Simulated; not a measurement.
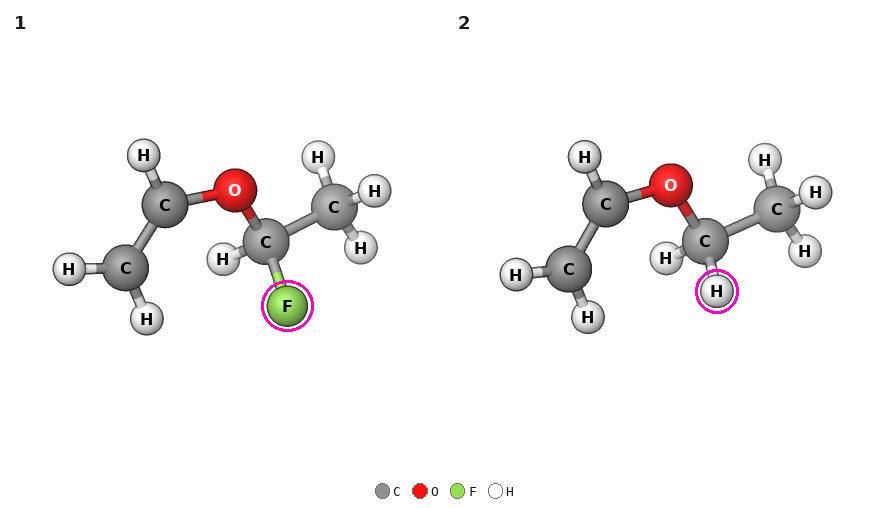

2 molecules with one skeleton, seen from the same side and at one scale; the atom that differs is circled. Charge 0, singlet. Computed geometries: PBE0-D4/def2-TZVP optimisations, one conformation each. Properties computed with an electronic-structure code.

One atom differs, called X below: F in panel 1, H in panel 2. Their formulas are C4H7FO (`C=CO[C@@H](C)F`), C4H8O (`C=COCC`).

Question: In which is the length of X–C larger (PBE0-D4/def2-TZVP)?

Answer: In panel 1 (X = F).

Question: In which is the dipole moment larger (B3LYP-D4/def2-TZVPP)?

Answer: In panel 1 (X = F).

Give the values. With PBE0-D4/def2-TZVP: length of X–C (Å), angle C–C–X (°). With B3LYP-D4/def2-TZVPP: dipole moment (D), HOMO energy (Kohn–Sham orbital) (eV), HOMO–LUMO gap (eV).

```tsv
quantity	1 (F)	2 (H)	2 − 1
length of X–C (Å)	1.382	1.097	−0.285
angle C–C–X (°)	109.1	111.2	+2.1
dipole moment (D)	1.57	0.98	−0.59
HOMO energy (Kohn–Sham orbital) (eV)	−6.88	−6.46	+0.42
HOMO–LUMO gap (eV)	7.16	7.13	−0.03
```

Wall-clock times with 13 atoms in the input: B3LYP-D4/def2-TZVPP single point (2 runs), 4.4 to 6 s each; PBE0-D4/def2-TZVP relaxation (2 runs), 18 to 40 s each. They ran on 4 threads of Arm Neoverse V1. Each time covers all that its run computed. The hosts were shared, and the program was a development build.
